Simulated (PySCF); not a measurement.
Input file:

```
{"job": {"xc": "PBE0", "basis": "pcSseg-1", "kind": "nmr", "pop": true}, "charge": 0, "multiplicity": 1}
C      1.457942    -0.728332     0.829503
C      1.063528     0.537213     0.106597
S     -0.627911     0.999340     0.571447
O     -1.027322     2.181772    -0.120026
O     -0.803914     0.924204     1.985372
C     -1.684346    -0.400307    -0.176366
F     -1.621542    -1.512204     0.552101
F     -1.221081    -0.689797    -1.397462
F     -2.947194    -0.025093    -0.278299
H      0.938803    -1.593486     0.425587
H      1.207198    -0.633159     1.883454
H      2.527891    -0.900918     0.738527
H      1.070763     0.449273    -0.975833
H      1.666507     1.391020     0.408333
```

Run with:

```sh
OMP_NUM_THREADS=1 python ens_run.py task.json out
```

Geometry: GFN2-xTB.

Computed with PySCF, PBE0/pcSseg-1, SCF density, gas phase, non-relativistic.

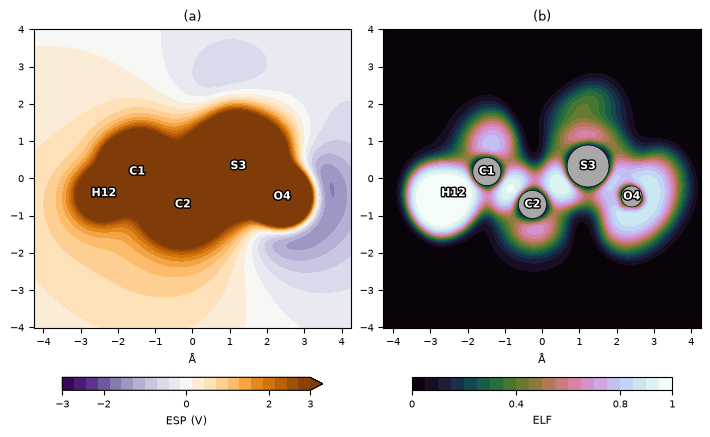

C3H5F3O2S (SMILES CCS(=O)(=O)C(F)(F)F). (a) electrostatic potential; (b) ELF on the plane of atoms C2, S3 and O4. Grey discs cover the atomic cores in the ELF map.

> What does the map show?

- Atoms in the plane: C, S, O and H.
- S–O (1.43 Å): the ELF peaks at about 0.80 between the atoms (a polar covalent bond).
- C–C (1.51 Å): the ELF peaks at about 0.95 between the atoms, as expected for localised, covalent bonding.
- C–S (1.81 Å): the ELF peaks at about 0.95 between the atoms (a shared electron pair).
- C–H (1.09 Å): the ELF climbs to about 1 towards the hydrogen, as it does in any bond to H (a covalent bond by its length).
- The ELF also peaks beside O4, away from the bonds: lone-pair regions.
- Outside the dense part of the molecule the potential is most negative (−1.6 V) near O4.

The PBE0/pcSseg-1 NMR shielding run behind this (14 atoms in its input) took 56 s on one thread of Arm Neoverse N1, with a peak memory of 0.84 GiB. The host was shared, so the time is rough.
